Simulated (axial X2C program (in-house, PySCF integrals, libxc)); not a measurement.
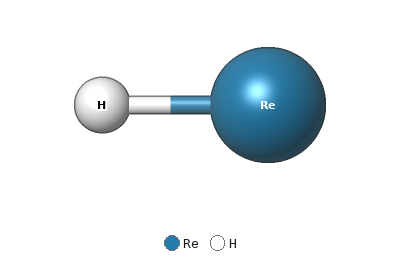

Figure 1. The molecule at the reference distance of 1.744 Å.

ReH⁻: relativistic diatomic calculation

System: ReH⁻, single determinant with M_S = 3/2 and |Λ| = 0 (not the lowest found).
Method: PBE0, spin-free X2C-1e, Re dyall-acv3z, H dyall-av3z (cores contracted) (axial X2C program (in-house, PySCF integrals, libxc)).

The input:
```
{"zs": [75, 1], "q": -1, "bas": ["dyall-acv3z", "dyall-av3z"], "levels": ["PBE0", "HF", "PW91"], "cc": true, "r0": 1.63, "thr": -2.0, "nmax": 90, "npts": 10, "nst": 2, "ntry": 6}
```

The line is the task of a batch: nuclear charges, charge, bases, the levels to run, a first guess of the distance and further settings. This report covers PBE0 without spin-orbit coupling. The log is that of the reference distance 1.744 Å, started from orbitals converged before.

Hardware: 1 thread of Arm Neoverse V1, 24 GiB of memory available, shared host.

Launched within a batch (the task file carries these settings):
```bash
python <driver script> task.json out
```

The program's output:
```
spin-free X2C-1e  PBE0
basis functions 220  fitting functions 1060  grid points 5070
iter        total energy     max residual
   1     -16694.129452067     4.84e-05
   2     -16694.129452167     4.50e-05
   3     -16694.129452241     4.13e-05
   4     -16694.129452252     4.54e-05
   5     -16694.129452267     1.16e-05
   6     -16694.129452271     6.49e-06
converged
one-electron -22960.08222680  Coulomb 6580.18312036  exact exchange -82.93925393  xc functional -254.04813939  nuclear repulsion 22.75704749
```

The points of the curve:

| R (Å) | E (hartree) | dipole (D; origin at the first atom, positive when the second is positive) | highest filled (eV) | lowest empty (eV) |
| --- | --- | --- | --- | --- |
| 1.639 | −16694.130143 | 2.78 | 0.77 | 1.53 |
| 1.692 | −16694.130386 | 2.67 | 0.79 | 1.56 |
| 1.744 | −16694.129452 | 2.52 | 0.81 | 1.59 |
| 1.805 | −16694.127244 | 2.27 | 0.82 | 1.63 |
| 1.866 | −16694.124158 | 1.94 | 0.83 | 1.67 |

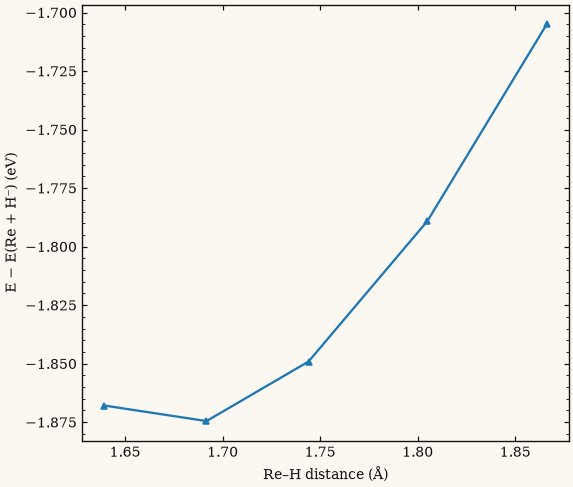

Figure 2. Energy at 5 bond lengths, for one set of occupations held fixed; the line joins the points. The lowest point is at 1.69 Å; the points are too few or too rough near it for spectroscopic constants. The lowest point lies 1.87 eV below Re + H⁻.

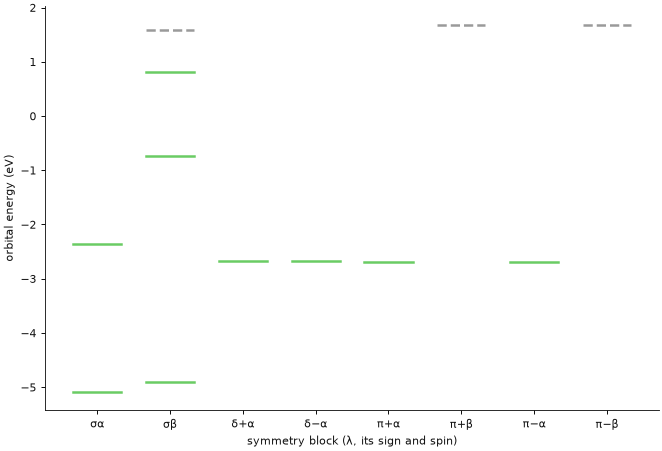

Figure 3. Orbital energies near the frontier at 1.74 Å, filled (solid) and empty (dashed); a label such as π−α means λ = −1 and α spin. The highest filled orbital (σβ; 67 % Re p, 22 % Re d) lies at 0.81 eV, the lowest empty one (σβ; 80 % Re p, 10 % Re s) at 1.59 eV. A filled level above zero is held only by the finite basis .

Results in brief:

| quantity | value |
| --- | --- |
| outcome | converged; a filled level lies above zero |
| largest ⟨S²⟩ along the curve | 4.79 |
| wall time | 12 s |
| peak memory | 0.64 GiB |

Remarks:

The highest filled level (PBE0, up to 0.83 eV) lies above zero. That is common for anions, where the functional's self-interaction leaves the outer electrons unbound; only the finite basis holds them, so such levels depend on it. ⟨S²⟩ reaches 4.79 where a pure state of this multiplicity has 3.75, so the determinant is spin-contaminated. To bear in mind: 5 of the 10 points asked for were kept.
